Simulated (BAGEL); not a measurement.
# BHClO (SMILES O[B]Cl): UHF/def2-TZVP (density fitting with qzvpp-jkfit)

Aim: the energy change on altering one bond length of BHClO at UHF/def2-TZVP (density fitting with qzvpp-jkfit), from 2 runs. 

The results are computed with BAGEL 1.2.2.

2 further runs of the same task are left out: 1 that didn't finish, 1 set aside as unsound or not needed. Runs told in other sessions of the task aren't counted.

**1. The structure to begin with**

The species is BHClO (4 atoms), meant as a doublet with charge 0. As SMILES, `O[B]Cl`. The coordinates come from a PBE0-D4/def2-TZVP relaxation.

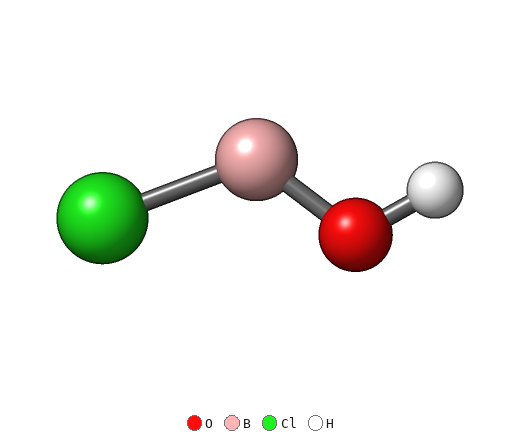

The structure, seen from a chosen angle (oxygen red, boron pink, chlorine green, hydrogen white).

**2. A single-point energy at UHF/def2-TZVP (density fitting with qzvpp-jkfit)**

input.json

```json
{ "bagel" : [

{
  "title" : "molecule",
  "basis" : "def2-tzvp.json",
  "df_basis" : "qzvpp-jkfit",
  "angstrom" : true,
  "geometry" : [
    { "atom" : "O", "xyz" : [       0.545600,       0.191100,      -0.589300 ] },
    { "atom" : "B", "xyz" : [      -0.429900,       0.065600,       0.312600 ] },
    { "atom" : "Cl", "xyz" : [      -0.557200,      -1.323200,       1.352900 ] },
    { "atom" : "H", "xyz" : [       0.497000,       1.006200,      -1.096500 ] }
  ]
},

{ "title" : "uhf", "nopen" : 1 },

{ "title" : "print", "file" : "orbitals.molden", "orbitals" : true }

]}
```

The basis set def2-TZVP is read from a file made from the Basis Set Exchange's data (not shown).

Command:

```bash
BAGEL_NUM_THREADS=1 BAGEL input.json > input.out
```

Standard output:

```text
* using 1 threads per process

  ===============================================================
  ===============================================================

  *** Geometry ***

  { "atom" : "O", "xyz" : [      1.031035,      0.361127,     -1.113616 ] },
  { "atom" : "B", "xyz" : [     -0.812393,      0.123966,      0.590728 ] },
  { "atom" : "Cl", "xyz" : [     -1.052955,     -2.500486,      2.556610 ] },
  { "atom" : "H", "xyz" : [      0.939194,      1.901442,     -2.072085 ] },

  Number of auxiliary basis functions:      298

  Since a DF basis is specified, we compute 2- and 3-index integrals:
    o Being stored without compression. Storage requirement is 0.026 GB

  Number of basis functions:      105
  Number of electrons      :       31

    * METHOD: MOLECULE                             0.11

  *** Open-shell HF ***

  === Nuclear Repulsion ===
    76.6997254512

      * DIIS with orbital gradients will be used.

  === UHF iteration (def2-tzvp.json) ===
      0       -559.48910806          0.04719145           0.06
      1       -559.61650969          0.03555671           0.07
      2       -559.67324348          0.02432712           0.06
      3       -559.71753393          0.00150828           0.07
      4       -559.71896963          0.00065139           0.07
      5       -559.71925977          0.00022337           0.07
      6       -559.71933250          0.00006510           0.06
      7       -559.71934628          0.00002102           0.07
      8       -559.71934875          0.00001000           0.07
      9       -559.71934957          0.00000480           0.06
     10       -559.71934979          0.00000161           0.07
     11       -559.71934981          0.00000079           0.07
     12       -559.71934982          0.00000036           0.06
     13       -559.71934982          0.00000019           0.06
     14       -559.71934982          0.00000011           0.06
     15       -559.71934982          0.00000005           0.06
     16       -559.71934982          0.00000002           0.07
     17       -559.71934982          0.00000001           0.06
    * SCF iteration converged.

    * S^2 (UHF) is 0.7546

    * Permanent dipole moment:
           (   -0.026405,    -0.727960,     0.511486) a.u.

    * METHOD: UHF                                  1.29

    * METHOD: PRINT                                0.03

  ===============================================================
```

It took 1.6 s on 1 thread of Arm Neoverse V1, shared host; peak memory 0.091 GiB.

**3. The distorted shape**

calc.json

```json
{ "bagel": [

{
  "title": "molecule",
  "basis": "def2-tzvp.json",
  "df_basis": "qzvpp-jkfit",
  "angstrom": true,
  "geometry": [
    { "atom": "O", "xyz": [       0.564697,       0.399447,      -0.745365 ] },
    { "atom": "B", "xyz": [      -0.410803,       0.273947,       0.156535 ] },
    { "atom": "Cl", "xyz": [      -0.557200,      -1.323200,       1.352900 ] },
    { "atom": "H", "xyz": [       0.516097,       1.214547,      -1.252565 ] }
  ]
},

{ "title": "uhf", "nopen": 1 },

{ "title": "print", "file": "orbitals.molden", "orbitals": true }

]}
```

The basis set def2-TZVP is read from a file made from the Basis Set Exchange's data (not shown).

Command:

```bash
BAGEL_NUM_THREADS=1 BAGEL calc.json > calc.out
```

Standard output:

```text
* using 1 threads per process

  ===============================================================
  ===============================================================

  *** Geometry ***

  { "atom" : "O", "xyz" : [      1.067123,      0.754845,     -1.408536 ] },
  { "atom" : "B", "xyz" : [     -0.776305,      0.517685,      0.295808 ] },
  { "atom" : "Cl", "xyz" : [     -1.052955,     -2.500486,      2.556610 ] },
  { "atom" : "H", "xyz" : [      0.975282,      2.295161,     -2.367005 ] },

  Number of auxiliary basis functions:      298

  Since a DF basis is specified, we compute 2- and 3-index integrals:
    o Being stored without compression. Storage requirement is 0.026 GB

  Number of basis functions:      105
  Number of electrons      :       31

    * METHOD: MOLECULE                             0.12

  *** Open-shell HF ***

  === Nuclear Repulsion ===
    70.9881118117

      * DIIS with orbital gradients will be used.

  === UHF iteration (def2-tzvp.json) ===
      0       -559.45708885          0.04762999           0.06
      1       -559.59164602          0.03611239           0.06
      2       -559.65272552          0.02484358           0.07
      3       -559.69954897          0.00164824           0.07
      4       -559.70144988          0.00081152           0.07
      5       -559.70194029          0.00030864           0.07
      6       -559.70207621          0.00009457           0.07
      7       -559.70210433          0.00003890           0.07
      8       -559.70211242          0.00002055           0.07
      9       -559.70211597          0.00001208           0.06
     10       -559.70211735          0.00000538           0.07
     11       -559.70211748          0.00000251           0.07
     12       -559.70211750          0.00000117           0.07
     13       -559.70211750          0.00000048           0.07
     14       -559.70211750          0.00000025           0.07
     15       -559.70211750          0.00000014           0.07
     16       -559.70211750          0.00000008           0.07
     17       -559.70211750          0.00000005           0.07
     18       -559.70211750          0.00000002           0.07
     19       -559.70211750          0.00000001           0.07
     20       -559.70211750          0.00000001           0.07
    * SCF iteration converged.

    * S^2 (UHF) is 0.7577

    * Permanent dipole moment:
           (   -0.099990,    -1.168558,     0.869344) a.u.

    * METHOD: UHF                                  1.52

    * METHOD: PRINT                                0.03

  ===============================================================
```

Wall time 1.8 s (1 thread of Arm Neoverse V1, shared host); peak memory 0.091 GiB.

**4. Summary of results**

At UHF/def2-TZVP (density fitting with qzvpp-jkfit):

```
                                                          quantity          value
                                         first shape: total energy  -559.71935 Eh
                                        first shape: dipole moment         2.26 D
                                                 first shape: ⟨S²⟩          0.755
                                     distorted shape: total energy  -559.70212 Eh
                                    distorted shape: dipole moment         3.71 D
                                             distorted shape: ⟨S²⟩          0.758
energy change with the B2–Cl3 bond stretched from 1.740 to 2.001 Å       0.469 eV
```

What this shows: With the B2–Cl3 bond stretched from 1.740 to 2.001 Å the energy rises by 0.47 eV (10.8 kcal/mol). The first shape isn't relaxed at this level, so the change isn't measured from a minimum.
